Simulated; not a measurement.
# Zn2SnN2: one candidate of a structure search, part 2 of 3

Where does this trial cell of Zn2SnN2 go when cell and atoms are let free?

DFT PBE, scalar-relativistic, plane waves, PAW.

## (3) A loose first relaxation

Contents of input.yaml:

```yaml
crystal:
  lattice:
    - [4.5553906, 0.0, 0.0]
    - [-2.2776953, 3.94508398, 0.0]
    - [0.0, 0.0, 4.15170456]
  atoms:
    - { symbol: Zn, position: [0.33333333, 0.66666667, 0.0] }
    - { symbol: Zn, position: [0.66666667, 0.33333333, 0.0] }
    - { symbol: Sn, position: [0.0, 0.0, 0.0] }
    - { symbol: "N", position: [0.33333333, 0.66666667, 0.5] }
    - { symbol: "N", position: [0.66666667, 0.33333333, 0.5] }
basis:
  ecutwfc: 420
kpoints:
  mp_grid: { grid: [6, 6, 4] }
hamiltonian:
  xc: pbe
scf:
  occupations: { method: gaussian, width: 0.1 }
  lower_state_search: "off"
output:
  forces: true
  stress: true
  eigenvalues: true
relax:
  adjacent_minimum: "off"
  f_tol: 0.04
  max_steps: 70
  cell: { stress_tol: 0.4 }
```

Started as:

```
$ dft run input.yaml --threads 1 --pin off --max-ram 2560MiB --backend cpu --events-out ev --progress --plain --runs-dir out
```

Output:

```text
Warning: RAYON_NUM_THREADS=1 ignored (pool sized by the plan → 1); use --threads N
Engine: dft, x86_64-unknown-linux-gnu
Pseudopotentials: kind: paw
Pseudopotential: Zn, paw, valence charge 12, recommended cutoff 420 eV (normal), Zn.paw
Pseudopotential: Sn, paw, valence charge 14, recommended cutoff 420 eV (normal), Sn.paw
Pseudopotential: N, paw, valence charge 5, recommended cutoff 420 eV (normal), N.paw
Functional definition: PBE
  parameter kappa = 0.804
  parameter beta = 0.06672455060314922
  exchange = pbe_x(kappa = kappa, mu = beta*pi^2/3)
  correlation = pbe_c(beta = beta)
Crystal: 5 atoms, lattice volume = 74.612 Å³
Basis set: ecut = 420 eV, 1447 PW (Γ), exchange–correlation on 64×64×60 points (8 copies of the dense FFT grid, shifted against one another)
Bands: 29, of which v1, the nominal top of the filled ones, is band 24 counted from 1 (23 counted from 0)
Symmetry: 24 space group operations
Space group: P6/mmm (ITA 191), of the structure as read, at distance tolerance 4.2e-5 Å
k-points: 21 of 144
Non-local potential: Zn, projectors of the file, l = 0: 2, l = 1: 2, l = 2: 3, l = 3: 1
Non-local potential: Sn, projectors of the file, l = 0: 2, l = 1: 2, l = 2: 2, l = 3: 2
Non-local potential: N, projectors of the file, l = 0: 2, l = 1: 2, l = 2: 1
PAW form: soft (Blöchl's): semilocal exchange-correlation on the pseudo side does not see the compensation charge
PAW one-centre angular grid: Zn, 590 points (default); XC on 64 Gauss nodes
PAW one-centre angular grid: Sn, 590 points (default); XC on 64 Gauss nodes
PAW one-centre angular grid: N, 110 points (default); XC on 64 Gauss nodes
Initial density: superposition of atomic densities (neutral atoms: chi_scale 0, normalization atom), corrected by the library's trained network
Initial wavefunctions: pseudopotential atomic-orbital guess
Functional: x = pbe(κ = 0.804, μ = 0.2195149727645171), c = pbe(β = 0.06672455060314922)
SCF iter   1: F=—  HF=-13422.534270 eV  |F-HF|=—  |Δ(HF+E_count)|=         —  Δρ=4.89e-3  dr2=2.46e-2  ethr=1.77e-3  ⟨swp⟩=6.0  Hψ=2773  notcnv=0
preconditioner: auto → Kerker (q_TF=auto, 2.535 Å⁻¹)  [metal: Δε(μ)=0.075 eV  Ē_g=12.115 eV  σ=0.100 eV  W_gap=0.39  n_scr=20 (ndim 8)  ℏωp=29.8 eV  f_vac=0.000  D(μ)=5.39/eV (n_scr^D=70)]
SCF iter   2: F=—  HF=-13422.531828 eV  |F-HF|=—  |Δ(HF+E_count)|=   2.44e-3  Δρ=2.88e-3  dr2=1.01e-2  ethr=5.13e-5  ⟨swp⟩=1.0  Hψ=777  notcnv=0
SCF iter   3: F=—  HF=-13422.530694 eV  |F-HF|=—  |Δ(HF+E_count)|=   1.13e-3  Δρ=8.35e-4  dr2=5.63e-4  ethr=2.11e-5  ⟨swp⟩=2.6  Hψ=1006  notcnv=0
SCF iter   4: F=—  HF=-13422.530479 eV  |F-HF|=—  |Δ(HF+E_count)|=   2.15e-4  Δρ=3.58e-4  dr2=1.48e-4  ethr=1.17e-6  ⟨swp⟩=2.0  Hψ=1063  notcnv=0
SCF iter   5: F=—  HF=-13422.530487 eV  |F-HF|=—  |Δ(HF+E_count)|=   7.89e-6  Δρ=2.83e-4  dr2=5.29e-5  ethr=3.08e-7  ⟨swp⟩=2.0  Hψ=1106  notcnv=0
SCF iter   6: F=—  HF=-13422.530524 eV  |F-HF|=—  |Δ(HF+E_count)|=   3.69e-5  Δρ=1.10e-4  dr2=9.45e-6  ethr=1.10e-7  ⟨swp⟩=2.0  Hψ=903  notcnv=0
SCF iter   7: F=—  HF=-13422.530525 eV  |F-HF|=—  |Δ(HF+E_count)|=   5.34e-7  Δρ=3.33e-5  dr2=1.88e-6  ethr=1.97e-8  ⟨swp⟩=2.0  Hψ=1062  notcnv=0
SCF iter   8: F=—  HF=-13422.530525 eV  |F-HF|=—  |Δ(HF+E_count)|=   9.05e-8  Δρ=9.35e-6  dr2=1.78e-7  ethr=3.93e-9  ⟨swp⟩=2.4  Hψ=864  notcnv=0
SCF iter   9: F=-13422.530525 eV  HF=-13422.530525 eV  |F-HF|=1.15e-8  |Δ(HF+E_count)|=   1.03e-8  Δρ=4.37e-6  dr2=1.47e-8  ethr=2.08e-10  ⟨swp⟩=6.4  Hψ=2459  notcnv=0
SCF 1 converged in 9 iterations: F = -13422.530525 eV  dr2 = 1.47e-8
relax step   1: F+E_penalty+E_count = -13422.53052459 eV  Δ(F+E_penalty+E_count) = +0.000e0 eV  max|allowed force component| = 1.804e-16 eV/Å  Δτ_max = 0.0000 Å  P = +3.491 GPa  Ω = 74.612 Å³  (9 SCF iters, dr2 threshold 1.00e-7 eV, accepted)
Crystal: 5 atoms, lattice volume = 79.906 Å³
Basis set: ecut = 420 eV, 1579 PW (Γ), exchange–correlation on 64×64×60 points (8 copies of the dense FFT grid, shifted against one another)
Initial density: handed on by an earlier stage of this run
Initial wavefunctions: those handed on with the density
iter 1 solved again at ethr=1.81e-3 eV; its pass at ethr=3.10e-3 eV (dr2=8.69e-1 eV) is discarded
SCF iter   1: F=—  HF=-13423.327213 eV  |F-HF|=—  |Δ(HF+E_count)|=         —  Δρ=2.46e-2  dr2=8.69e-1  ethr=1.81e-3  ⟨swp⟩=1.0  Hψ=3958  notcnv=0
preconditioner: auto → Kerker (q_TF=auto, 2.506 Å⁻¹)  [metal: Δε(μ)=0.055 eV  Ē_g=11.793 eV  σ=0.100 eV  W_gap=0.30  n_scr=20 (ndim 8)  ℏωp=28.8 eV  f_vac=0.000  D(μ)=2.60/eV (n_scr^D=20)]
SCF iter   2: F=—  HF=-13423.235975 eV  |F-HF|=—  |Δ(HF+E_count)|=   9.12e-2  Δρ=1.11e-2  dr2=2.31e-1  ethr=1.81e-3  ⟨swp⟩=1.6  Hψ=645  notcnv=0
preconditioner: auto → Resta (q_TF=auto, 2.506 Å⁻¹)  ε∞=6.9  [insulator: Δε(μ)=0.109 eV  Ē_g=11.828 eV  σ=0.100 eV  W_gap=0.54  n_scr=20 (ndim 8)  ℏωp=28.8 eV  f_vac=0.000  D(μ)=2.11/eV (n_scr^D=20)  ε∞_Penn≈6.9]
SCF iter   3: F=—  HF=-13423.200739 eV  |F-HF|=—  |Δ(HF+E_count)|=   3.52e-2  Δρ=3.26e-3  dr2=1.04e-2  ethr=4.80e-4  ⟨swp⟩=1.8  Hψ=809  notcnv=0  defer=4
SCF iter   4: F=—  HF=-13423.198044 eV  |F-HF|=—  |Δ(HF+E_count)|=   2.69e-3  Δρ=1.81e-3  dr2=2.02e-3  ethr=2.17e-5  ⟨swp⟩=2.0  Hψ=996  notcnv=0  defer=4
SCF iter   5: F=—  HF=-13423.197013 eV  |F-HF|=—  |Δ(HF+E_count)|=   1.03e-3  Δρ=6.67e-4  dr2=2.97e-4  ethr=4.21e-6  ⟨swp⟩=2.0  Hψ=926  notcnv=0  defer=4
SCF iter   6: F=—  HF=-13423.197044 eV  |F-HF|=—  |Δ(HF+E_count)|=   3.04e-5  Δρ=1.73e-4  dr2=2.46e-5  ethr=6.19e-7  ⟨swp⟩=2.0  Hψ=1042  notcnv=0  defer=4
SCF iter   7: F=—  HF=-13423.197045 eV  |F-HF|=—  |Δ(HF+E_count)|=   1.29e-6  Δρ=3.36e-5  dr2=1.78e-6  ethr=5.13e-8  ⟨swp⟩=2.5  Hψ=1138  notcnv=0  defer=4
SCF iter   8: F=-13423.197046 eV  HF=-13423.197046 eV  |F-HF|=3.99e-8  |Δ(HF+E_count)|=   6.41e-7  Δρ=2.40e-5  dr2=2.89e-7  ethr=1.04e-9  ⟨swp⟩=8.0  Hψ=3193  notcnv=0
SCF 2 converged in 8 iterations: F = -13423.197046 eV  dr2 = 2.89e-7
relax step   2: F+E_penalty+E_count = -13423.19704559 eV  Δ(F+E_penalty+E_count) = -6.665e-1 eV  max|allowed force component| = 1.850e-16 eV/Å  Δτ_max = 0.0000 Å  P = -3.021 GPa  Ω = 79.906 Å³  energy of the carried Pulay correction = -9.829e-3 eV  (8 SCF iters, dr2 threshold 5.00e-7 eV, accepted)
Crystal: 5 atoms, lattice volume = 78.977 Å³
Basis set: ecut = 420 eV, 1531 PW (Γ), exchange–correlation on 64×64×60 points (8 copies of the dense FFT grid, shifted against one another)
iter 1 solved again at ethr=2.10e-3 eV; its pass at ethr=3.10e-3 eV (dr2=1.01e0 eV) is discarded
SCF iter   1: F=—  HF=-13424.006960 eV  |F-HF|=—  |Δ(HF+E_count)|=         —  Δρ=2.74e-2  dr2=1.00e0  ethr=2.10e-3  ⟨swp⟩=1.0  Hψ=3821  notcnv=0
preconditioner: auto → Kerker (q_TF=auto, 2.511 Å⁻¹)  [metal: Δε(μ)=0.044 eV  Ē_g=11.999 eV  σ=0.100 eV  W_gap=0.24  n_scr=20 (ndim 8)  ℏωp=28.9 eV  f_vac=0.000  D(μ)=2.27/eV (n_scr^D=20)]
SCF iter   2: F=—  HF=-13423.903551 eV  |F-HF|=—  |Δ(HF+E_count)|=   1.03e-1  Δρ=1.33e-2  dr2=2.87e-1  ethr=2.09e-3  ⟨swp⟩=2.2  Hψ=693  notcnv=0
SCF iter   3: F=—  HF=-13423.868623 eV  |F-HF|=—  |Δ(HF+E_count)|=   3.49e-2  Δρ=5.55e-3  dr2=1.77e-2  ethr=5.97e-4  ⟨swp⟩=2.4  Hψ=1219  notcnv=0  defer=4
SCF iter   4: F=—  HF=-13423.859400 eV  |F-HF|=—  |Δ(HF+E_count)|=   9.22e-3  Δρ=1.75e-3  dr2=2.16e-3  ethr=3.69e-5  ⟨swp⟩=2.7  Hψ=1173  notcnv=0  defer=4
SCF iter   5: F=—  HF=-13423.859178 eV  |F-HF|=—  |Δ(HF+E_count)|=   2.22e-4  Δρ=7.02e-4  dr2=3.43e-4  ethr=4.50e-6  ⟨swp⟩=2.0  Hψ=1007  notcnv=0  defer=4
SCF iter   6: F=—  HF=-13423.859110 eV  |F-HF|=—  |Δ(HF+E_count)|=   6.79e-5  Δρ=2.13e-4  dr2=3.18e-5  ethr=7.15e-7  ⟨swp⟩=3.2  Hψ=1348  notcnv=0  defer=4
SCF iter   7: F=—  HF=-13423.859108 eV  |F-HF|=—  |Δ(HF+E_count)|=   1.38e-6  Δρ=5.51e-5  dr2=4.57e-6  ethr=6.63e-8  ⟨swp⟩=2.1  Hψ=1014  notcnv=0  defer=4
SCF iter   8: F=—  HF=-13423.859108 eV  |F-HF|=—  |Δ(HF+E_count)|=   1.14e-7  Δρ=3.61e-5  dr2=8.94e-7  ethr=9.53e-9  ⟨swp⟩=2.0  Hψ=1091  notcnv=0  defer=4
SCF iter   9: F=-13423.859108 eV  HF=-13423.859108 eV  |F-HF|=1.27e-7  |Δ(HF+E_count)|=   8.78e-8  Δρ=1.08e-5  dr2=1.15e-7  ethr=1.04e-9  ⟨swp⟩=8.2  Hψ=3167  notcnv=0
SCF 3 converged in 9 iterations: F = -13423.859108 eV  dr2 = 1.15e-7
relax step   3: F+E_penalty+E_count = -13423.85910818 eV  Δ(F+E_penalty+E_count) = -6.621e-1 eV  max|allowed force component| = 1.332e-16 eV/Å  Δτ_max = 0.0000 Å  P = -1.100 GPa  Ω = 78.977 Å³  energy of the carried Pulay correction = -7.079e-3 eV  (9 SCF iters, dr2 threshold 5.00e-7 eV, accepted)
[... from here on, the SCF cycles and remarks between the steps are left out ...]
relax step   4: F+E_penalty+E_count = -13424.34444089 eV  Δ(F+E_penalty+E_count) = -4.853e-1 eV  max|allowed force component| = 1.416e-16 eV/Å  Δτ_max = 0.0000 Å  P = +3.747 GPa  Ω = 77.906 Å³  energy of the carried Pulay correction = -4.043e-3 eV  (8 SCF iters, dr2 threshold 5.00e-7 eV, accepted)
relax step   5: F+E_penalty+E_count = -13424.54124518 eV  Δ(F+E_penalty+E_count) = -1.968e-1 eV  max|allowed force component| = 1.369e-16 eV/Å  Δτ_max = 0.0000 Å  P = +2.930 GPa  Ω = 82.176 Å³  energy of the carried Pulay correction = -1.142e-2 eV  (8 SCF iters, dr2 threshold 5.00e-7 eV, accepted)
relax step   6: F+E_penalty+E_count = -13424.55761837 eV  Δ(F+E_penalty+E_count) = -1.637e-2 eV  max|allowed force component| = 1.628e-16 eV/Å  Δτ_max = 0.0000 Å  P = -0.185 GPa  Ω = 84.759 Å³  energy of the carried Pulay correction = -1.620e-2 eV  (8 SCF iters, dr2 threshold 5.00e-7 eV, accepted)
relax step   7: F+E_penalty+E_count = -13424.72125406 eV  Δ(F+E_penalty+E_count) = -1.636e-1 eV  max|allowed force component| = 1.638e-16 eV/Å  Δτ_max = 0.0000 Å  P = +1.908 GPa  Ω = 84.759 Å³  stress off target by 3.12e0 GPa  SCF on the basis re-selected at this cell (its energy is not comparable with the rows above)  (8 SCF iters)
relax step   8: F+E_penalty+E_count = -13424.76891979 eV  Δ(F+E_penalty+E_count) = -4.767e-2 eV  max|allowed force component| = 7.401e-17 eV/Å  Δτ_max = 0.0000 Å  P = +1.023 GPa  Ω = 88.347 Å³  energy of the carried Pulay correction = -7.275e-3 eV  (7 SCF iters, dr2 threshold 5.00e-7 eV, accepted)
relax step   9: F+E_penalty+E_count = -13424.74127967 eV  Δ(F+E_penalty+E_count) = +2.764e-2 eV  max|allowed force component| = 1.295e-16 eV/Å  Δτ_max = 0.0000 Å  P = -1.528 GPa  Ω = 95.494 Å³  energy of the carried Pulay correction = -2.848e-2 eV  (7 SCF iters, dr2 threshold 5.00e-7 eV, rejected (line search))
relax step  10: F+E_penalty+E_count = -13424.77275948 eV  Δ(F+E_penalty+E_count) = -3.840e-3 eV  max|allowed force component| = 1.758e-16 eV/Å  Δτ_max = 0.0000 Å  P = +0.070 GPa  Ω = 91.208 Å³  energy of the carried Pulay correction = -1.454e-2 eV  (9 SCF iters, accepted)
Basis set: ecut = 420 eV, 1733 PW (Γ), exchange–correlation on 80×80×48 points (8 copies of the dense FFT grid, shifted against one another)
iter 1 solved again at ethr=2.73e-7 eV; its pass at ethr=3.10e-3 eV (dr2=1.31e-4 eV) is discarded
SCF iter   1: F=—  HF=-13424.784879 eV  |F-HF|=—  |Δ(HF+E_count)|=         —  Δρ=7.09e-4  dr2=6.49e-5  ethr=2.73e-7  ⟨swp⟩=3.0  Hψ=4174  notcnv=0
preconditioner: auto → Kerker (q_TF=auto, 2.451 Å⁻¹)  [metal: Δε(μ)=0.005 eV  Ē_g=12.202 eV  σ=0.100 eV  W_gap=0.03  n_scr=26 (ndim 8)  ℏωp=26.9 eV  f_vac=0.000  D(μ)=3.32/eV (n_scr^D=26)]
SCF iter   2: F=—  HF=-13424.788374 eV  |F-HF|=—  |Δ(HF+E_count)|=   3.49e-3  Δρ=3.56e-4  dr2=1.09e-5  ethr=1.35e-7  ⟨swp⟩=2.0  Hψ=1004  notcnv=0
SCF iter   3: F=—  HF=-13424.789163 eV  |F-HF|=—  |Δ(HF+E_count)|=   7.89e-4  Δρ=5.88e-5  dr2=4.65e-7  ethr=2.26e-8  ⟨swp⟩=2.0  Hψ=1011  notcnv=0
SCF iter   4: F=—  HF=-13424.789176 eV  |F-HF|=—  |Δ(HF+E_count)|=   1.24e-5  Δρ=2.10e-5  dr2=2.71e-7  ethr=9.68e-10  ⟨swp⟩=2.0  Hψ=1011  notcnv=0
SCF iter   5: F=—  HF=-13424.789177 eV  |F-HF|=—  |Δ(HF+E_count)|=   8.11e-7  Δρ=5.44e-6  dr2=5.13e-8  ethr=5.65e-10  ⟨swp⟩=2.0  Hψ=813  notcnv=0
SCF iter   6: F=—  HF=-13424.789177 eV  |F-HF|=—  |Δ(HF+E_count)|=   2.03e-8  Δρ=1.27e-6  dr2=4.81e-9  ethr=1.07e-10  ⟨swp⟩=2.3  Hψ=982  notcnv=0
SCF iter   7: F=-13424.789177 eV  HF=-13424.789177 eV  |F-HF|=2.02e-10  |Δ(HF+E_count)|=  2.47e-10  Δρ=5.08e-7  dr2=4.05e-10  ethr=6.67e-12  ⟨swp⟩=4.2  Hψ=2086  notcnv=0
SCF 11 converged in 7 iterations: F = -13424.789177 eV  dr2 = 4.05e-10
relax step  11: F+E_penalty+E_count = -13424.78917654 eV  Δ(F+E_penalty+E_count) = -1.642e-2 eV  max|allowed force component| = 1.369e-16 eV/Å  Δτ_max = 0.0000 Å  P = +0.087 GPa  Ω = 91.208 Å³  stress off target by 1.48e-1 GPa  SCF on the basis re-selected at this cell (its energy is not comparable with the rows above)  (7 SCF iters)
basis re-selected at this cell: Δ(F+E_penalty+E_count) = -1.642e-2 eV, ΔP = +0.017 GPa vs the last step (what re-selecting the basis moved, of the pressure what is left beyond the Pulay correction that the steps carried, after the strain that the cell walked since its last selection, with what the two solves' SCF thresholds leave and, on support functions, any second-order correction that the steps lacked; it is no measure of the basis error at this ecutwfc). The dense FFT grid was sized anew with the basis: this SCF ran on 40×40×24 points, the steps before it on 36×36×24, so part of this shift can come from that change (see relax.cell in the input reference). This SCF's stress stands 1.48e-1 GPa from its target on what of the cell is left free (relax.cell.stress_tol is 4.00e-1 GPa) and its largest allowed force component is 1.37e-16 eV/Å (relax.f_tol is 4.00e-2 eV/Å): within both
SCF converged after 7 iterations
Free energy (F): -13424.789177 eV
Harris-Foulkes:  -13424.789177 eV  (|F-HF|=2.02e-10)
Internal energy: -13424.772594 eV  (E = F + TS)
E sigma→0 (E₀):  -13424.780885 eV
Entropy (-TS):   -0.016583 eV (-3.317 meV/atom)
Fermi energy:    6.881492 eV
--- Per-component energies (eV) ---
  E_band       = -133.923654
  E_kinetic    = 695.438691
  E_local      = -5149.541330  (includes V_loc(G=0)·N_el)
  E_nonlocal   = 1275.477317
  E_hartree    = 2275.034269
  E_xc         = -774.389118
  E_vxc        = -348.370331  (∫ρ·V_xc dr)
  E_paw        = -8028.583159  (= ΣΔE_a)
  E_vpaw       = -1156.995265  (= ΣTr[D̂ρ^β])
  E_aug_tail   = -0.000582  (compensation charges beyond the density's cutoff)
  E_ewald      = -3718.208681
  E_smearing   = -0.016583  (= −TS)
  E_closure    = 0.000000  (closes the sum)
  Σ components = -13424.789177   (vs F -13424.789177, Δ=0.00e0)
--- Forces (eV/Å), atoms counted from 1 ---
  atom   1  Zn     0.00000000     0.00000000     0.00000000
  atom   2  Zn    -0.00000000    -0.00000000    -0.00000000
  atom   3  Sn    -0.00000000     0.00000000     0.00000000
  atom   4  N     -0.00000000    -0.00000000    -0.00000000
  atom   5  N      0.00000000     0.00000000     0.00000000
  max |Σ_I F_I| component: 9.25e-18 eV/Å
--- Stress (GPa, compression-positive) ---
        0.147731       0.000000      -0.000000
        0.000000       0.147731      -0.000000
       -0.000000      -0.000000      -0.035882
  P = ⅓ Tr σ = 0.0865 GPa (0.865 kbar)
--- Band table (eV; the first three rows and the last of 21) ---
  k-point 0: bands = ["-15.3090", "-15.2286", "-15.2286", "-15.2211", "-15.2211", "-7.8733", "-7.2644", "-1.5230", "-0.2299", "-0.2299", "-0.2131", "-0.2131", "-0.1904", "-0.1904", "-0.1094", "-0.1094", "0.9268", "1.1653", "3.3723", "3.9098", "3.9287", "3.9287", "4.6511", "4.6511", "8.2668", "8.2668", "8.7866", "11.4144", "12.0387"]
  k-point 1: bands = ["-15.2648", "-15.2343", "-15.2343", "-15.2273", "-15.2273", "-7.3584", "-6.7550", "-1.2159", "-0.5084", "-0.4555", "-0.4555", "-0.3225", "-0.3135", "-0.3135", "-0.2012", "-0.2012", "-0.1998", "-0.1998", "3.0744", "3.8466", "4.8010", "4.8010", "5.4180", "5.4180", "7.9223", "8.2323", "8.2323", "10.7953", "10.7953"]
  k-point 2: bands = ["-15.2475", "-15.2475", "-15.2260", "-15.2260", "-15.2203", "-6.6273", "-6.0213", "-2.1103", "-1.9952", "-0.6683", "-0.6683", "-0.6331", "-0.4718", "-0.4718", "-0.1965", "-0.1965", "-0.1944", "-0.1944", "3.6722", "3.8228", "5.3007", "6.0217", "6.0217", "6.9344", "6.9344", "7.3398", "7.3398", "9.2075", "9.2075"]
  k-point 20: bands = ["-15.2478", "-15.2478", "-15.2258", "-15.2258", "-15.2196", "-6.3289", "-6.3289", "-2.0334", "-2.0334", "-0.7455", "-0.5618", "-0.5618", "-0.5002", "-0.4309", "-0.1882", "-0.1882", "-0.0260", "0.8098", "1.9772", "1.9772", "4.4345", "6.4274", "6.4274", "7.0218", "7.3947", "7.8804", "7.8804", "10.4442", "14.0536"]
--- Relaxed structure (9 steps of the walk, 8 accepted, 2 SCFs on fresh bases) ---
  F+E_penalty+E_count = -13424.78917654 eV   max|allowed force component| = 1.369e-16 eV/Å   (the final SCF, on the basis selected at the relaxed cell)
  cell:  # Å, volume = 91.2077 Å³
    - [5.467143336128788, 0.0, 0.0]
    - [-2.733571668064394, 4.734685015218337, 0.0]
    - [0.0, 0.0, 3.5235468589051817]
  atoms:
    - { symbol: Zn, position: [0.33333333333333337, 0.6666666666666667, 0.0] }
    - { symbol: Zn, position: [0.6666666666666666, 0.33333333333333337, 0.0] }
    - { symbol: Sn, position: [2.0679157076874497e-34, -1.3425081370613581e-35, 0.0] }
    - { symbol: N, position: [0.33333333333333337, 0.6666666666666667, 0.5] }
    - { symbol: N, position: [0.6666666666666666, 0.33333333333333337, 0.5] }
```

It took 42 s on 1 thread of Intel Xeon Platinum 8259CL at 2.50GHz (Skylake/Cascade Lake), shared host; peak memory 0.46 GiB.

The steps of the relaxation:

```csv
step,E - E(step 1) (eV/cell),largest force component (eV/Å),pressure (GPa),volume (Å³)
1,0.0000,0.0000,3.49,74.61
2,-0.6665,0.0000,-3.02,79.91
3,-1.3286,0.0000,-1.10,78.98
4,-1.8139,0.0000,3.75,77.91
5,-2.0107,0.0000,2.93,82.18
6,-2.0271,0.0000,-0.19,84.76
7,-2.1907,0.0000,1.91,84.76
8,-2.2384,0.0000,1.02,88.35
9,-2.2108,0.0000,-1.53,95.49
10,-2.2422,0.0000,0.07,91.21
11,-2.2587,0.0000,0.09,91.21
```

Step 1 is the start. Steps 7, 11 each repeat the geometry before them on a plane-wave basis chosen anew, so the energy can jump there without any move. Step 9 was tried and not accepted.

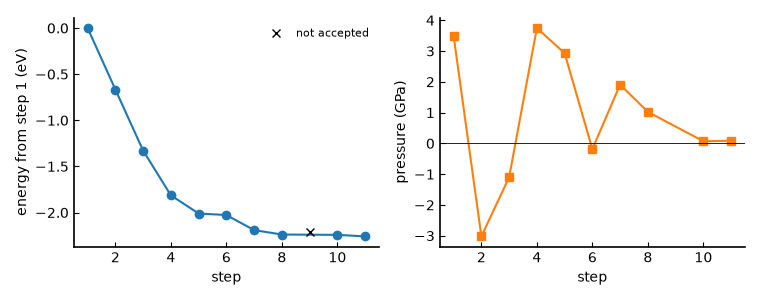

Energy and pressure along the relaxation.

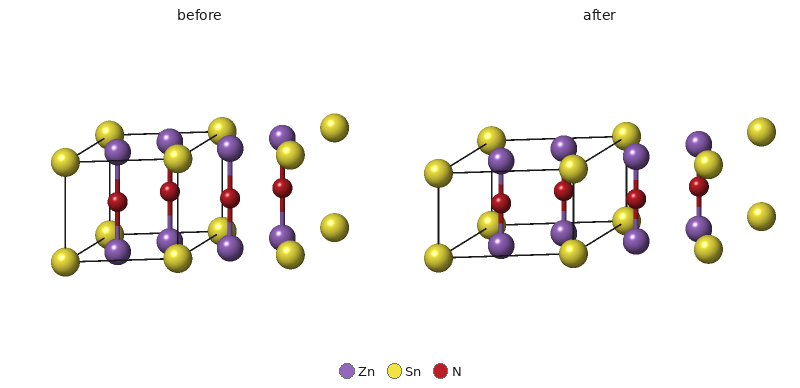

The structure before (left) and after (right) the relaxation, drawn at the same scale.

|  | before | after | change |
| --- | --- | --- | --- |
| a (Å) | 4.555 | 5.467 | +20.0 % |
| b (Å) | 4.555 | 5.467 | +20.0 % |
| c (Å) | 4.152 | 3.524 | -15.1 % |
| volume (Å³/atom) | 14.92 | 18.24 | +22.2 % |
| shortest distance (Å) | 2.076 | 1.762 | -15.1 % |
| space group (0.01 Å) | P6/mmm | P6/mmm | same |

Forces and stress were held to the start's 24 operations: a distortion of lower symmetry was not tested.

[end of part 2 of 3]
